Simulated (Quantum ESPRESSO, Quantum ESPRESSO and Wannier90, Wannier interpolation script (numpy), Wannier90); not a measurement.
**2H MoFCl monolayer: intrinsic Hall effects**

How large a transverse current does the Berry curvature of 2H MoFCl monolayer drive, and how does it follow the filling?

Calculated with Quantum ESPRESSO and Wannier90; PBE with U = 2 eV on Mo, plane waves, spinors with spin–orbit coupling; Wannier interpolation.

## 1. Starting point

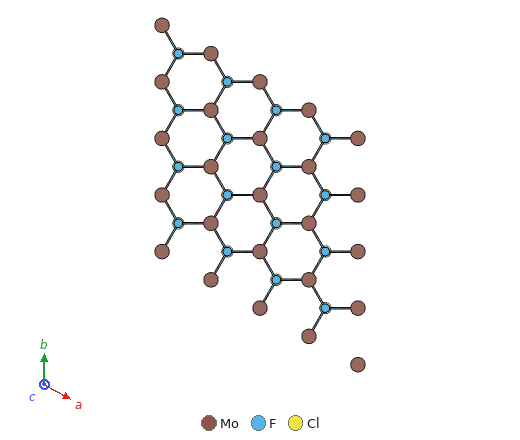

The starting structure, seen from above (molybdenum brown, fluorine blue, chlorine yellow). 4×4×1 cells are drawn. Bonds to atoms that aren't drawn are left out. Some periodic images of atoms are drawn too.

The cell holds 3 atoms: 1 Mo, 1 F and 1 Cl. Its edges and angles: a = 2.975 Å, b = 2.975 Å, c = 15.980 Å, α = 90.0°, β = 90.0°, γ = 120.0°. own sheet built from covalent radii, 13 A of vacuum; start for a relaxation. Vacuum lies along c.

 

## 2. Coarse relaxation

The built sheet is only a guess, so atoms and in-plane cell are relaxed first, cheaply: no spin–orbit coupling and a coarse mesh. The height of the cell is held.

relax.in

```
&control
  calculation = 'vc-relax', prefix = 'w', outdir = './tmp', pseudo_dir = './pseudo', forc_conv_thr = 2e-03, etot_conv_thr = 1e-5, nstep = 45
/
&system
  ibrav = 0, nat = 3, ntyp = 3
  ecutwfc = 76
  occupations = 'smearing', smearing = 'fd', degauss = 0.003675
  nspin = 2
  starting_magnetization(1) = 0.214
/
&electrons
  conv_thr = 1e-09, mixing_beta = 0.4, electron_maxstep = 100
/
&ions
/
&cell
  cell_dofree = '2Dxy', press_conv_thr = 2.0
/
CELL_PARAMETERS angstrom
 2.9747900000 0.0000000000 0.0000000000
 -1.4873950000 2.5762440000 0.0000000000
 0.0000000000 0.0000000000 15.9800000000
ATOMIC_SPECIES
 Mo 1.0 Mo.upf
 F 1.0 F.upf
 Cl 1.0 Cl.upf
ATOMIC_POSITIONS crystal
 Mo 0.0000000000 0.0000000000 0.5141263200
 F 0.3333333300 0.6666666700 0.5861865800
 Cl 0.3333333300 0.6666666700 0.3996871000
K_POINTS automatic
 6 6 1 0 0 0
HUBBARD ortho-atomic
 U Mo-4d 2.0
```

The run is started by

```sh
OMP_NUM_THREADS=1 mpirun -n 4 pw.x -nk 4 -in relax.in > relax.out
```

The log of the run:

```text
[excerpt: banner, timings and solver notes left out]
Program PWSCF v.7.5 starts
     bravais-lattice index     =            0
     lattice parameter (alat)  =       5.6215  a.u.
     unit-cell volume          =     826.4502 (a.u.)^3
     number of atoms/cell      =            3
     number of atomic types    =            3
     number of electrons       =        28.00
     number of Kohn-Sham states=           18
[...]
Called by h_psi:
                                        0.00s GPU  (    2452 calls)
     General routines
     Parallel routines
     Hubbard U routines
=------------------------------------------------------------------------------=
   JOB DONE.
=------------------------------------------------------------------------------=
=------------------------------------------------------------------------------=
   JOB DONE.
=------------------------------------------------------------------------------=
[key lines of the parts left out:]
!    total energy              =    -222.50414533 Ry
total magnetization       =     2.00 Bohr mag/cell
the Fermi energy is     1.0467 ev
convergence has been achieved in  18 iterations
```

Wall time 2.7 min (4 MPI ranks of Arm Neoverse V2, shared host).

Over 11 geometries the lattice constant goes from 2.975 to 3.182 Å and the thickness between the outer atoms from 2.98 to 3.08 Å; the total force ends at 0.017 eV/Å.

## 3. Relaxation

A finer mesh and a tighter force limit carry the relaxation on; a new start also renews the basis for the changed cell.

relax.in

```
&control
  calculation = 'vc-relax', prefix = 'w', outdir = './tmp', pseudo_dir = './pseudo', forc_conv_thr = 4e-04, etot_conv_thr = 1e-5, nstep = 45
/
&system
  ibrav = 0, nat = 3, ntyp = 3
  ecutwfc = 76
  occupations = 'smearing', smearing = 'fd', degauss = 0.003675
  nspin = 2
  starting_magnetization(1) = 0.214
/
&electrons
  conv_thr = 1e-09, mixing_beta = 0.4, electron_maxstep = 100
/
&ions
/
&cell
  cell_dofree = '2Dxy', press_conv_thr = 0.5
/
CELL_PARAMETERS angstrom
 3.1820273035 0.0000000000 0.0000000000
 -1.5910136518 2.7557164804 0.0000000000
 0.0000000000 0.0000000000 15.9800000000
ATOMIC_SPECIES
 Mo 1.0 Mo.upf
 F 1.0 F.upf
 Cl 1.0 Cl.upf
ATOMIC_POSITIONS crystal
 Mo 0.0000000000 0.0000000000 0.5109200845
 F 0.3333333333 0.6666666667 0.5910478003
 Cl 0.3333333333 0.6666666667 0.3980321151
K_POINTS automatic
 8 8 1 0 0 0
HUBBARD ortho-atomic
 U Mo-4d 2.0
```

The log of the run:

```text
[excerpt: banner, timings and solver notes left out]
[banner, memory and clock lines left out]
     bravais-lattice index     =            0
     lattice parameter (alat)  =       6.0132  a.u.
     unit-cell volume          =     945.6095 (a.u.)^3
     number of atoms/cell      =            3
     number of atomic types    =            3
     number of electrons       =        28.00
[...]
total   stress  (Ry/bohr**3)                   (kbar)     P=       -0.16
   0.00000133   0.00000000   0.00000000            0.20        0.00        0.00
   0.00000000   0.00000133   0.00000000            0.00        0.20        0.00
   0.00000000  -0.00000000  -0.00000589            0.00       -0.00       -0.87
     XML data file, charge density, pseudopotentials, collected wavefunctions
                                        0.00s GPU  (    2319 calls)
     Hubbard U routines
     Hubbard U routines
[key lines of the parts left out:]
!    total energy              =    -222.50460092 Ry
total magnetization       =     2.00 Bohr mag/cell
the Fermi energy is     0.9242 ev
convergence has been achieved in  18 iterations
```

Wall time 3.4 min (4 MPI ranks).

Over 9 geometries the lattice constant goes from 3.182 to 3.210 Å and the thickness between the outer atoms from 3.08 to 3.06 Å; the total force ends at 0.0043 eV/Å.

## 4. SCF on spinors

Anomalous and spin Hall currents need spin–orbit coupling here, so the states are spinors from the start. The run fixes the density and the energy scale for the windows of the Wannier step. With the coupling on, the direction of the moments lowers the symmetry and decides which components may be finite.

Starting order: parallel moments, majority spin along (0.00, 0.00, 1.00).

scf.in

```
&control
  calculation = 'scf', prefix = 'w', outdir = './tmp', pseudo_dir = './pseudo'
/
&system
  ibrav = 0, nat = 3, ntyp = 3
  ecutwfc = 71
  occupations = 'smearing', smearing = 'fd', degauss = 0.003675
  nbnd = 39
  noncolin = .true., lspinorb = .true.
  starting_magnetization(1) = 0.214, angle1(1) = 0.0000, angle2(1) = 0.0000
/
&electrons
  conv_thr = 1e-09, mixing_beta = 0.4, mixing_mode = 'plain', electron_maxstep = 100
/
CELL_PARAMETERS angstrom
 3.20964719 0.00000000 0.00000000
 -1.60482360 2.77963601 0.00000000
 0.00000000 0.00000000 15.98000000
ATOMIC_SPECIES
 Mo 1.0 Mo.upf
 F 1.0 F.upf
 Cl 1.0 Cl.upf
ATOMIC_POSITIONS crystal
 Mo -0.00000000 -0.00000000 0.51099632
 F 0.33333333 0.66666667 0.59033276
 Cl 0.33333333 0.66666667 0.39867092
K_POINTS automatic
 8 8 1 0 0 0
HUBBARD ortho-atomic
 U Mo-4d 2.0
```

The run is started by

```sh
OMP_NUM_THREADS=1 mpirun -n 4 pw.x -nk 4 -in scf.in > scf.out
```

The log of the run:

```text
[excerpt: banner, timings and solver notes left out]
[banner, memory and clock lines left out]
     bravais-lattice index     =            0
     lattice parameter (alat)  =       6.0654  a.u.
     unit-cell volume          =     962.0964 (a.u.)^3
     number of atoms/cell      =            3
     number of atomic types    =            3
     number of electrons       =        28.00
     number of Kohn-Sham states=           39
     kinetic-energy cutoff     =      71.0000  Ry
     charge density cutoff     =     284.0000  Ry
     scf convergence threshold =      1.0E-09
     mixing beta               =       0.4000
     number of iterations used =            8  plain     mixing
     Exchange-correlation= PBE
                           (   1   4   3   4   0   0   0)
     Noncollinear calculation with spin-orbit
     Hubbard projectors: ortho-atomic
     Hubbard parameters of DFT+U (Dudarev formulation) in eV:
     U(Mo-4d) =  2.0000
     Internal variables: lda_plus_u =T, lda_plus_u_kind = 0
     Internal variables: orbital_resolved =F, hub_pot_fix =F, apply_U = F
     celldm(1)=   6.065354  celldm(2)=   0.000000  celldm(3)=   0.000000
     celldm(4)=   0.000000  celldm(5)=   0.000000  celldm(6)=   0.000000
     crystal axes: (cart. coord. in units of alat)
               a(1) = (   1.000000   0.000000   0.000000 )
               a(2) = (  -0.500000   0.866025   0.000000 )
               a(3) = (   0.000000   0.000000   4.978740 )
     reciprocal axes: (cart. coord. in units 2 pi/alat)
               b(1) = (  1.000000  0.577350 -0.000000 )
               b(2) = (  0.000000  1.154701  0.000000 )
               b(3) = (  0.000000 -0.000000  0.200854 )
     PseudoPot. # 1 for Mo read from file:
     ./pseudo/Mo.upf
     Pseudo is Norm-conserving + core correction, Zval = 14.0
     Generated using ONCVPSP code by D. R. Hamann
     PseudoPot. # 2 for F  read from file:
     ./pseudo/F.upf
     Pseudo is Norm-conserving + core correction, Zval =  7.0
     Generated using ONCVPSP code by D. R. Hamann
     PseudoPot. # 3 for Cl read from file:
     ./pseudo/Cl.upf
     Pseudo is Norm-conserving + core correction, Zval =  7.0
     Generated using ONCVPSP code by D. R. Hamann
     atomic species   valence    mass     pseudopotential
     Mo               14.00     1.00000     Mo( 1.00)
     F                 7.00     1.00000     F ( 1.00)
[... cut ...]
          k =-0.1250 0.3608 0.0000 (  9716 PWs)   bands (ev):
   -61.6735 -60.4392 -37.2336 -36.8674 -34.9561 -34.3926 -34.3349 -33.5427
   -24.5729 -24.4813 -16.0838 -15.9072  -7.1567  -6.8033  -6.6711  -6.4340
    -6.3746  -6.2897  -5.5096  -5.2240  -4.6697  -4.4370  -3.8186  -3.4867
    -2.6095  -0.5123  -0.3877   0.0540   1.3960   1.6422   1.9880   2.1858
     2.6556   2.8966   4.5333   5.1379   6.6324   6.7789   6.9033
          k =-0.1250 0.5052 0.0000 (  9724 PWs)   bands (ev):
   -61.6678 -60.4305 -37.2691 -36.8700 -35.0062 -34.4204 -34.3310 -33.6011
   -24.5444 -24.4500 -15.8458 -15.6490  -7.2954  -6.9575  -6.6006  -6.5499
    -6.4064  -6.2808  -6.0003  -5.8239  -4.7320  -4.3445  -4.0255  -3.7805
    -2.4071  -0.3707  -0.3080   0.4347   1.4733   1.9914   2.1331   2.4474
     2.7833   3.1637   5.8100   6.3995   7.0546   7.4039   8.1777
          k =-0.2500 0.4330 0.0000 (  9744 PWs)   bands (ev):
   -61.6659 -60.4312 -37.2718 -36.8680 -35.0012 -34.4098 -34.3354 -33.6162
   -24.5460 -24.4457 -15.8524 -15.6505  -7.1412  -6.8487  -6.6402  -6.5765
    -6.4789  -6.2557  -5.7066  -5.5139  -4.7743  -4.5271  -4.4360  -4.2059
    -2.3821  -0.5240  -0.0661   0.4794   1.6121   1.7320   1.9025   2.4637
     2.5685   3.1972   5.9303   6.5786   7.4337   7.6308   8.2525
          k =-0.2500 0.5774 0.0000 (  9702 PWs)   bands (ev):
   -61.6621 -60.4282 -37.2876 -36.8682 -35.0204 -34.4154 -34.3357 -33.6477
   -24.5354 -24.4315 -15.7520 -15.5379  -7.1379  -6.8722  -6.7120  -6.5451
    -6.5339  -6.2181  -5.7186  -5.5665  -4.9822  -4.7537  -4.7054  -4.3086
    -2.1561  -0.6232   0.1414   0.7175   1.5938   1.7663   2.0247   2.4222
     2.6251   3.1779   6.7494   7.2335   7.6389   8.1311   9.1430
     the Fermi energy is     0.9391 ev
!    total energy              =    -222.49079027 Ry
     estimated scf accuracy    <          4.8E-10 Ry
     smearing contrib. (-TS)   =      -0.00002815 Ry
     internal energy E=F+TS    =    -222.49076212 Ry
     The total energy is F=E-TS. E is the sum of the following terms:
     one-electron contribution =    -921.01225957 Ry
     hartree contribution      =     463.56676231 Ry
     xc contribution           =     -40.60670915 Ry
     ewald contribution        =     275.45938893 Ry
     Hubbard energy            =       0.10205536 Ry
     total magnetization       =    -0.00     0.00     1.99 Bohr mag/cell
     absolute magnetization    =     2.05 Bohr mag/cell
     convergence has been achieved in  22 iterations
     XML data file, charge density, pseudopotentials, collected wavefunctions
                                        0.00s GPU  (     381 calls)
     Hubbard U routines
Note: The following floating-point exceptions are signalling: IEEE_UNDERFLOW_FLAG
Note: The following floating-point exceptions are signalling: IEEE_UNDERFLOW_FLAG
Note: The following floating-point exceptions are signalling: IEEE_UNDERFLOW_FLAG
Note: The following floating-point exceptions are signalling: IEEE_UNDERFLOW_FLAG
Note: The following floating-point exceptions are signalling: IEEE_UNDERFLOW_FLAG
Note: The following floating-point exceptions are signalling: IEEE_UNDERFLOW_FLAG
Note: The following floating-point exceptions are signalling: IEEE_UNDERFLOW_FLAG
```

Elapsed: 1.9 min, on 4 MPI ranks; 7.7 min of CPU time.

This step gave:

```yaml
fermi_energy: 0.9391 eV
magnetization: 0, 0, 1.99 μB
absolute_magnetization: 2.05 μB
```

Spin moment in the sphere by atom:

```tsv
atom	x (μB)	y (μB)	z (μB)	size
Mo1	0.00	0.00	1.32	1.32
F2	0.00	0.00	0.04	0.04
Cl3	0.00	0.00	0.10	0.10
```

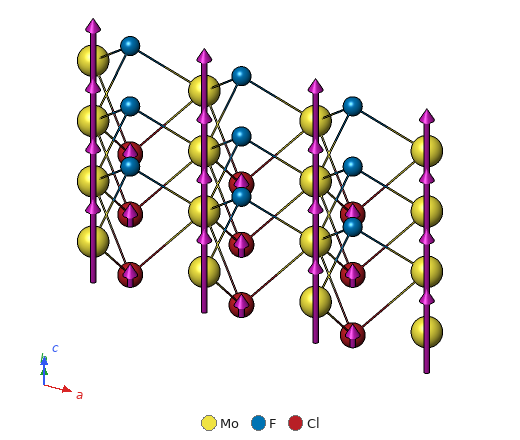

Spin moment in the sphere as arrows, the longest 1.32 μB. Each arrow also spans its atom, so small moments look longer than they are. Bonds to atoms that aren't drawn are left out. 3×3×1 cells are drawn. Some periodic images of atoms are drawn too.

The run ends ferromagnetic, in the typed pattern.

## 5. States along a path

A path that lies mostly off the mesh serves as the test of the interpolation.

bands.in

```
&control
  calculation = 'bands', prefix = 'w', outdir = './tmp', pseudo_dir = './pseudo', verbosity = 'low'
/
&system
  ibrav = 0, nat = 3, ntyp = 3
  ecutwfc = 71
  occupations = 'smearing', smearing = 'fd', degauss = 0.003675
  nbnd = 39
  noncolin = .true., lspinorb = .true.
  starting_magnetization(1) = 0.214, angle1(1) = 0.0000, angle2(1) = 0.0000
/
&electrons
  conv_thr = 1e-09, mixing_beta = 0.4, mixing_mode = 'plain', electron_maxstep = 100, diago_full_acc = .true.
/
CELL_PARAMETERS angstrom
 3.20964719 0.00000000 0.00000000
 -1.60482360 2.77963601 0.00000000
 0.00000000 0.00000000 15.98000000
ATOMIC_SPECIES
 Mo 1.0 Mo.upf
 F 1.0 F.upf
 Cl 1.0 Cl.upf
ATOMIC_POSITIONS crystal
 Mo -0.00000000 -0.00000000 0.51099632
 F 0.33333333 0.66666667 0.59033276
 Cl 0.33333333 0.66666667 0.39867092
K_POINTS crystal_b
4
 0.00000000 0.00000000 0.00000000 10
 0.50000000 0.00000000 0.00000000 10
 0.33333333 0.33333333 0.00000000 10
 0.00000000 0.00000000 0.00000000 10
HUBBARD ortho-atomic
 U Mo-4d 2.0
```

The run is started by

```sh
OMP_NUM_THREADS=1 mpirun -n 4 pw.x -nk 4 -in bands.in > bands.out
```

The log of the run:

```text
[excerpt: banner, timings and solver notes left out]
[banner, memory and clock lines left out]
     bravais-lattice index     =            0
     lattice parameter (alat)  =       6.0654  a.u.
     unit-cell volume          =     962.0964 (a.u.)^3
     number of atoms/cell      =            3
     number of atomic types    =            3
     number of electrons       =        28.00
     number of Kohn-Sham states=           39
     kinetic-energy cutoff     =      71.0000  Ry
     charge density cutoff     =     284.0000  Ry
     Exchange-correlation= PBE
[...]
0.00s GPU  (     502 calls)
     Hubbard U routines
Note: The following floating-point exceptions are signalling: IEEE_UNDERFLOW_FLAG
Note: The following floating-point exceptions are signalling: IEEE_UNDERFLOW_FLAG
Note: The following floating-point exceptions are signalling: IEEE_UNDERFLOW_FLAG
Note: The following floating-point exceptions are signalling: IEEE_UNDERFLOW_FLAG
Note: The following floating-point exceptions are signalling: IEEE_UNDERFLOW_FLAG
Note: The following floating-point exceptions are signalling: IEEE_UNDERFLOW_FLAG
Note: The following floating-point exceptions are signalling: IEEE_UNDERFLOW_FLAG
```

Elapsed: 1.8 min, on 4 MPI ranks; 7.2 min of CPU time.

## 6. States on the Wannier mesh

This interface needs every point of a uniform mesh, without symmetry, and many empty states for the outer window.

nscf.in

```
&control
  calculation = 'nscf', prefix = 'w', outdir = './tmp', pseudo_dir = './pseudo', verbosity = 'low'
/
&system
  ibrav = 0, nat = 3, ntyp = 3
  ecutwfc = 71
  occupations = 'smearing', smearing = 'fd', degauss = 0.003675
  nbnd = 102
  noncolin = .true., lspinorb = .true.
  starting_magnetization(1) = 0.214, angle1(1) = 0.0000, angle2(1) = 0.0000
  nosym = .true., noinv = .true.
/
&electrons
  conv_thr = 1e-09, mixing_beta = 0.4, mixing_mode = 'plain', electron_maxstep = 100, diago_full_acc = .true.
/
CELL_PARAMETERS angstrom
 3.20964719 0.00000000 0.00000000
 -1.60482360 2.77963601 0.00000000
 0.00000000 0.00000000 15.98000000
ATOMIC_SPECIES
 Mo 1.0 Mo.upf
 F 1.0 F.upf
 Cl 1.0 Cl.upf
ATOMIC_POSITIONS crystal
 Mo -0.00000000 -0.00000000 0.51099632
 F 0.33333333 0.66666667 0.59033276
 Cl 0.33333333 0.66666667 0.39867092
K_POINTS crystal
25
 0.0000000000 0.0000000000 0.0000000000 0.04000000
 0.0000000000 0.2000000000 0.0000000000 0.04000000
 0.0000000000 0.4000000000 0.0000000000 0.04000000
 ... (the rest of the uniform mesh)
HUBBARD ortho-atomic
 U Mo-4d 2.0
```

The run is started by

```sh
OMP_NUM_THREADS=1 mpirun -n 4 pw.x -nk 4 -in nscf.in > nscf.out
```

The log of the run:

```text
[excerpt: banner, timings and solver notes left out]
[banner, memory and clock lines left out]
     bravais-lattice index     =            0
     lattice parameter (alat)  =       6.0654  a.u.
     unit-cell volume          =     962.0964 (a.u.)^3
     number of atoms/cell      =            3
     number of atomic types    =            3
     number of electrons       =        28.00
     number of Kohn-Sham states=          102
     kinetic-energy cutoff     =      71.0000  Ry
     charge density cutoff     =     284.0000  Ry
[...]
Hubbard U routines
Note: The following floating-point exceptions are signalling: IEEE_UNDERFLOW_FLAG
Note: The following floating-point exceptions are signalling: IEEE_UNDERFLOW_FLAG
Note: The following floating-point exceptions are signalling: IEEE_UNDERFLOW_FLAG
Note: The following floating-point exceptions are signalling: IEEE_UNDERFLOW_FLAG
Note: The following floating-point exceptions are signalling: IEEE_UNDERFLOW_FLAG
Note: The following floating-point exceptions are signalling: IEEE_UNDERFLOW_FLAG
Note: The following floating-point exceptions are signalling: IEEE_UNDERFLOW_FLAG
[key lines of the parts left out:]
the Fermi energy is     0.9115 ev
```

The job ended after 5.7 min (4 MPI ranks).

## 7. Overlaps, projections and spin matrices

Overlaps between neighbouring points give spreads and the position operator; the spin matrices serve the spin current.

pw2wan.in

```
&inputpp
  outdir = './tmp', prefix = 'w', seedname = 'w'
  write_mmn = .true., write_amn = .true., write_spn = .true., spn_formatted = .true.
/
```

The run is started by

```sh
OMP_NUM_THREADS=1 mpirun -n 4 pw2wannier90.x -in pw2wan.in > pw2wannier90.out
```

The log of the run:

```text
[excerpt: banner, timings and solver notes left out]
[banner, memory and clock lines left out]
     Reading nscf_save data
     ./tmp/w.save/
     IMPORTANT: XC functional enforced from input :
     Exchange-correlation= PBE
                           (   1   4   3   4   0   0   0)
     Any further DFT definition will be discarded
     Please, verify this is what you really want
     Reading collected, re-writing distributed wavefunctions
      Spin CASE ( non-collinear )
  Wannier mode is: standalone
  -----------------
  *** Reading nnkp
  -----------------
[...]
0.000000    0.000000    2.544136  2  1  1    1.000000
[... cut ...]
  *** Compute  A projections
  Number of local k points =       25
  AMN calculated
  ---------------
  *** Compute  M
  ---------------
  Number of local k points =       25
  MMN calculated
  ------------------
  *** Compute  Spin
  ------------------
  Number of local k points =       25
  SPIN calculated
  *** Orbital terms are not computed
  *** SHC terms are not computed
  ----------------
  *** Write bands
  ----------------
  *** Plot info is not printed
  *** Parity info is not printed
  ------------
  *** Stop pp
  ------------
     Internal routines:
     Internal routines:
```

Wall time 38 s (4 MPI ranks).

(Part 1 of 3 ends here.)

[Logs and program files are shortened in this print: banners, set-up blocks, solver, clock and traceback lines can be left out without a mark of their own.]

[Logs are printed without paths, hosts, clocks, repeated set-up lines and the standing remarks that a program may print on its own settings, such as how far it seeks lower states.]

[Hosts, paths, dates, database ids (printed as entryN), source tags and the programs' standing remarks are cut or masked in the printed files.]

[Where a cell is said to come from a database of computed structures, the database is the Materials Project.]

[Lattice constants of own cells that a recipe calls measured were typed without a cited source.]
